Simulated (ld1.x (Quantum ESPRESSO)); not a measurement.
# A TM potential for ytterbium, from input to tests

Task: generate the file, and judge it by its errors in other configurations, its logarithmic derivatives, its ghosts and its cutoff.

Program: ld1.x (Quantum ESPRESSO) 7.5. Reference atom: LDA (PW92), scalar-relativistic, spherical and spin-unpolarised. All values are calculated.

### 1 Settings

The settings as typed:

- element: ytterbium (Yb, Z = 70)
- type: norm-conserving Troullier–Martins (Kleinman–Bylander form)
- frozen core: [Kr] 4d10
- valence charge: 24
- reference configuration: 4f14 5s2 5p6 5d0 6s2 6p0
- partial waves: 5s (bound): rc 1.70 bohr; 5p (bound): rc 1.90 bohr; 4f (bound): rc 1.05 bohr; 5d (bound, empty): rc 2.00 bohr
- occupied shells without a wave: 6s
- local potential: the d channel
- core correction: a·sin(br)/r model core inside 0.75 bohr

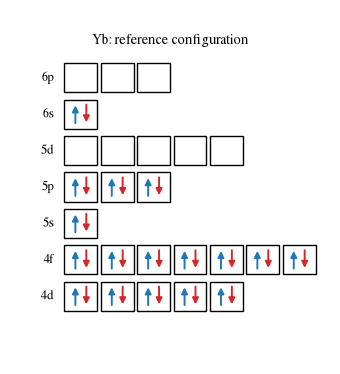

The outer shells as boxes. The arrows follow Hund's rule for the drawing; the calculation itself is spin-unpolarised.

The nodes and maxima of the atom's own shells, from an earlier all-electron run, set the scale for the radii.

All-electron outer shells of the reference configuration (LDA (PW92), scalar-relativistic, ld1.x):

```
shell  level (eV)  outermost node (bohr)  outermost maximum (bohr)
   4p     -337.61                   0.26                      0.48
   4d     -177.78                   0.24                      0.49
   5s      -55.10                   0.58                      1.07
   5p      -27.59                   0.62                      1.24
   6s       -4.08                   1.46                      3.20
   4f       -3.24                      –                      0.49
   6p       -1.16                   1.81                      4.66
   5d       -0.83                   0.70                      2.12
```

### 2 Generation

Yb.in

```
 &input
   title='Yb', zed=70., rel=1, dft='PW', iswitch=3,
   config='[Xe] 4f14 5d0 6s2 6p0',
   nld=4, rlderiv=2.20, eminld=-6.0, emaxld=5.0, deld=0.02
 /
 &inputp
   pseudotype=2, tm=.true., lloc=2,
   nlcc=.true., rcore=0.75,
   file_pseudopw='Yb.UPF', file_wfcaegen='ae.wfc', file_wfcncgen='nc.wfc', file_beta='beta', file_chi='chi'
 /
4
5S  1  0   2.00   0.00  1.70  1.70  0.0
5P  2  1   6.00   0.00  1.90  1.90  0.0
4F  4  3  14.00   0.00  1.05  1.05  0.0
5D  3  2   0.00   0.00  2.00  2.00  0.0
 &test
   configts(1)='4f14 5s2 5p6 5d0 6s2 6p0'
 /
```

The run is started by

```sh
ld1.x < Yb.in > Yb.out
```

The output, Yb.out (without the banner and most projector matrices):

```text
     Program LD1 v.7.5
     --------------------------- All-electron run ----------------------------

     Yb
     scalar relativistic calculation

     atomic number is 70.00
     dft =PW   lsd =0 sic =0 latt =0  beta=0.20 tr2=1.0E-14
     Exchange-correlation= PW
                           (   1   4   0   0   0   0   0)
     mesh =1269 r(mesh) =  99.63413 a.u. xmin = -7.00 dx = 0.01250
     1 Ry =  13.60569312 eV, c = 137.03599908

     n l     nl                  e(Ry)          e(Ha)          e(eV)
     1 0     1S 1( 2.00)     -4497.5236     -2248.7618    -61191.9253
     2 0     2S 1( 2.00)      -762.0749      -381.0374    -10368.5572
     2 1     2P 1( 6.00)      -671.8919      -335.9460     -9141.5555
     3 0     3S 1( 2.00)      -171.7298       -85.8649     -2336.5028
     3 1     3P 1( 6.00)      -144.5492       -72.2746     -1966.6917
     4 0     4S 1( 2.00)       -33.7396       -16.8698      -459.0508
     4 1     4P 1( 6.00)       -24.8136       -12.4068      -337.6056
     3 2     3D 1(10.00)      -111.4019       -55.7009     -1515.6996
     5 0     5S 1( 2.00)        -4.0499        -2.0250       -55.1017
     5 1     5P 1( 6.00)        -2.0275        -1.0137       -27.5850
     4 2     4D 1(10.00)       -13.0666        -6.5333      -177.7806
     4 3     4F 1(14.00)        -0.2383        -0.1192        -3.2424
     5 2     5D 1( 0.00)        -0.0607        -0.0304        -0.8263
     6 0     6S 1( 2.00)        -0.2998        -0.1499        -4.0786
     6 1     6P 1( 0.00)        -0.0849        -0.0424        -1.1551

     final scf error:  6.4E-15 reached in  34 iterations

     Etot =  -28102.347740 Ry,  -14051.173870 Ha, -382351.919382 eV

     Ekin =   30621.671513 Ry,   15310.835757 Ha,  416629.065524 eV
     Encl =  -69197.461591 Ry,  -34598.730795 Ha, -941479.427292 eV
     Eh   =   11041.732869 Ry,    5520.866435 Ha,  150230.428963 eV
     Exc  =    -568.290531 Ry,    -284.145266 Ha,   -7731.986576 eV

     normalization and overlap integrals

     s(1S/1S) =  1.000000  <r> =   0.0197  <r2> =    0.0005  r(max) =   0.0125
     s(2S/2S) =  1.000000  <r> =   0.0834  <r2> =    0.0082  r(max) =   0.0708
     s(2P/2P) =  1.000000  <r> =   0.0742  <r2> =    0.0067  r(max) =   0.0572
     s(3S/3S) =  1.000000  <r> =   0.2169  <r2> =    0.0538  r(max) =   0.1997
     s(3P/3P) =  1.000000  <r> =   0.2164  <r2> =    0.0543  r(max) =   0.1972
     s(4S/4S) =  1.000000  <r> =   0.4881  <r2> =    0.2691  r(max) =   0.4557
     s(4P/4P) =  1.000000  <r> =   0.5185  <r2> =    0.3061  r(max) =   0.4790
     s(3D/3D) =  1.000000  <r> =   0.1962  <r2> =    0.0451  r(max) =   0.1595
     s(5S/5S) =  1.000000  <r> =   1.2076  <r2> =    1.6459  r(max) =   1.0661
     s(5P/5P) =  1.000000  <r> =   1.4523  <r2> =    2.4136  r(max) =   1.2386
     s(4D/4D) =  1.000000  <r> =   0.5603  <r2> =    0.3648  r(max) =   0.4912
     s(4F/4F) =  1.000001  <r> =   0.7910  <r2> =    0.8855  r(max) =   0.4851
     s(5D/5D) =  1.000000  <r> =   3.7019  <r2> =   18.1484  r(max) =   2.1202
     s(6S/6S) =  1.000000  <r> =   3.8712  <r2> =   17.1430  r(max) =   3.2027
     s(6P/6P) =  1.000000  <r> =   5.7226  <r2> =   37.9885  r(max) =   4.6600

     ------------------------ End of All-electron run ------------------------

     --------------------- Generating NC pseudopotential ---------------------

      Generating local pot.: lloc=2, matching radius rcloc =   2.0000

      Computing core charge for nlcc:

       r > 0.75 : true rho core
       r < 0.75 : rho core = a sin(br)/r    a=  45.61  b=   3.54

      Integrated core pseudo-charge :  14.72

      Wfc   5S  rcut= 1.693  Using Troullier-Martins method

      Wfc   5P  rcut= 1.918  Using Troullier-Martins method

      Wfc   4F  rcut= 1.053  Using Troullier-Martins method

     ------------------- End of pseudopotential generation -------------------

     [... the all-electron block is printed once more ...]


     Computing logarithmic derivative in   2.18753
     Computing logarithmic derivative in   2.18753
     Computing the partial wave expansion
     R is outside the sphere for l=    0 j= 0.00
     R is outside the sphere for l=    1 j= 0.00
       no projector for channel:   2
     R is outside the sphere for l=    3 j= 0.00

     ---------------------- Testing the pseudopotential ----------------------

     Yb
     scalar relativistic calculation

     atomic number is 70.00   valence charge is 24.00
     dft =PW   lsd =0 sic =0 latt =0  beta=0.20 tr2=1.0E-14
     mesh =1269 r(mesh) =  99.63413 xmin = -7.00 dx = 0.01250

     n l     nl             e AE (Ry)        e PS (Ry)    De AE-PS (Ry)
     4 3     4F   1(14.00)       -0.23831       -0.23829       -0.00003
     1 0     5S   1( 2.00)       -4.04990       -4.04990        0.00000
     2 1     5P   1( 6.00)       -2.02746       -2.02747        0.00000
     3 2     5D   1( 0.00)       -0.06073       -0.06073       -0.00000
     2 0     6S   1( 2.00)       -0.29977       -0.27804       -0.02173  !
     3 1     6P   1( 0.00)       -0.08490       -0.10125        0.01636  !

     eps = 5.8E-16  iter = 17

     Etot =  -28102.347740 Ry,  -14051.173870 Ha, -382351.919382 eV
     Etotps =  -518.870078 Ry,    -259.435039 Ha,   -7059.587045 eV

     Ekin =     578.465565 Ry,     289.232783 Ha,    7870.424962 eV
     Encl =   -1014.181497 Ry,    -507.090748 Ha,  -13798.642218 eV
     Ehrt =     468.293986 Ry,     234.146993 Ha,    6371.464265 eV
     Ecxc =     -93.543975 Ry,     -46.771988 Ha,   -1272.730621 eV
     (Ecc =     -34.485971 Ry,     -17.242986 Ha,    -469.205540 eV)
     Epseu=    -457.904156 Ry,    -228.952078 Ha,   -6230.103433 eV

     ---------------------- End of pseudopotential test ----------------------
```

Run time: 3.5 s. Hardware: 1 thread of Neoverse-V1, shared host. (Generation and the later configuration tests together.)

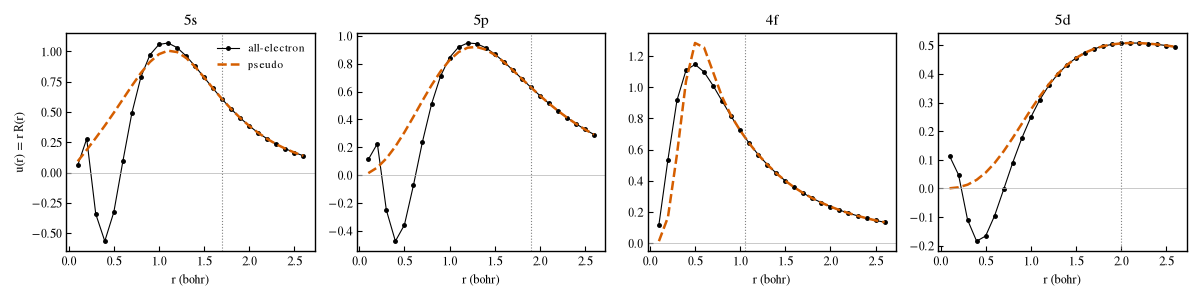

Bound waves of the atom and their pseudo partners (5s, 5p, 4f, 5d), with the matching radii dotted. The curves join 26 sampled radii, too few to resolve the innermost nodes.

(Part 1 of 2 ends here.)
